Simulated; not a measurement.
# Gaps of armchair GaN nanoribbons against width

Does the gap fall smoothly with the number N of dimer lines, or in families?

Set-up. Plane waves with PAW datasets, Fermi-Dirac smearing of 0.05 eV, hydrogen on the edges, 7 Å of vacuum, atoms and period relaxed under PBE; other functionals at the PBE geometry.

The runs side by side:

```
 N  family  period (Å)  gap PBE (eV)  r2SCAN
 3      3p        5.59          3.64    4.16
 4    3p+1        5.58          3.23    3.72
 5    3p+2        5.57          2.91       -
 6      3p        5.57          2.75       -
 7    3p+1        5.57          2.62    3.08
 8    3p+2        5.57          2.50       -
 9      3p        5.57          2.44       -
10    3p+1        5.57          2.38       -
```

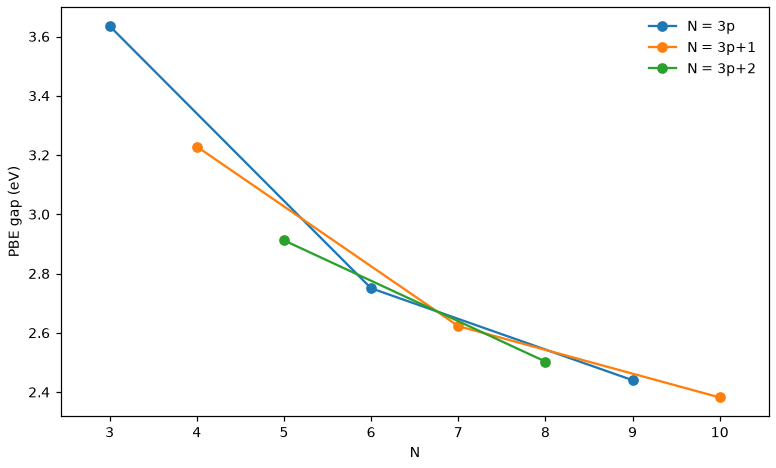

PBE gap against N, by family.

What this shows: The PBE gap runs from 2.38 eV (N = 10) to 3.64 eV (N = 3). In the family 3p it goes from 3.64 eV at N = 3 to 2.44 eV at N = 9. In the family 3p+1 it goes from 3.23 eV at N = 4 to 2.38 eV at N = 10. In the family 3p+2 it goes from 2.91 eV at N = 5 to 2.50 eV at N = 8. The two unlike sites open a gap in the parent sheet, so no family closes; the order 3p+1 > 3p > 3p+2 of graphene ribbons shows in 0 of 2 complete triples.

What the numbers leave out: These are Kohn-Sham gaps of free ribbons; quasiparticle gaps are larger as a rule. No spin and no spin-orbit coupling. Runs on some systems are kept out of this data set and are not in the table, so it may lack members of the series.

Wall times in the study that this comes from, which may hold more runs than are used here, on shared hosts:

| run | level | formula | atoms | k-mesh | cutoff | hardware | runs | wall time |
| --- | --- | --- | --- | --- | --- | --- | --- | --- |
| cell relaxation | PBE | Ga3H4N3 | 10 | 1×1×15 | 420 eV | 4 threads of Intel Xeon Platinum 8488C (Sapphire Rapids) | 1 | 18 s |
| SCF, transmission, bands and DOS | PBE | Ga3H4N3 | 10 | 1×1×15 | 420 eV | 4 threads of Intel Xeon Platinum 8488C (Sapphire Rapids) | 1 | 2.1 min |
| SCF and bands | r2SCAN | Ga3H4N3 | 10 | 1×1×11 | 500 eV | 4 threads of Intel Xeon Platinum 8488C (Sapphire Rapids) | 1 | 18 s |
| cell relaxation | PBE | GaHN | 12 | 1×1×15 | 420 eV | 8 threads of Intel Xeon Platinum 8488C (Sapphire Rapids) | 1 | 11 s |
| SCF, transmission, bands and DOS | PBE | GaHN | 12 | 1×1×15 | 420 eV | 8 threads of Intel Xeon Platinum 8488C (Sapphire Rapids) | 1 | 1.8 min |
| SCF and bands | r2SCAN | GaHN | 12 | 1×1×11 | 500 eV | 8 threads of Intel Xeon Platinum 8488C (Sapphire Rapids) | 1 | 13 s |
| cell relaxation | PBE | various | 14 to 24 | 1×1×15 | 420 eV | 4 threads of Arm Neoverse V1 | 4 | 35 s to 2.2 min each |
| SCF, bands and DOS | PBE | various | 14 to 24 | 1×1×15 | 420 eV | 4 threads of Arm Neoverse V1 | 4 | 61 s to 5 min each |
| cell relaxation | PBE | Ga7H4N7 | 18 | 1×1×15 | 420 eV | 8 threads of Arm Neoverse V2 | 1 | 35 s |
| SCF, transmission, bands and DOS | PBE | Ga7H4N7 | 18 | 1×1×15 | 420 eV | 8 threads of Arm Neoverse V2 | 1 | 9.3 min |
| SCF and bands | r2SCAN | Ga7H4N7 | 18 | 1×1×11 | 500 eV | 8 threads of Arm Neoverse V2 | 1 | 53 s |
| cell relaxation | PBE | Ga9H4N9 | 22 | 1×1×15 | 420 eV | 4 threads of Arm Neoverse V2 | 1 | 86 s |
| SCF, bands and DOS | PBE | Ga9H4N9 | 22 | 1×1×15 | 420 eV | 4 threads of Arm Neoverse V2 | 1 | 3 min |

[Logs are printed without paths, hosts, clocks, repeated set-up lines and the standing remarks that a program may print on its own settings, such as how far it seeks lower states.]
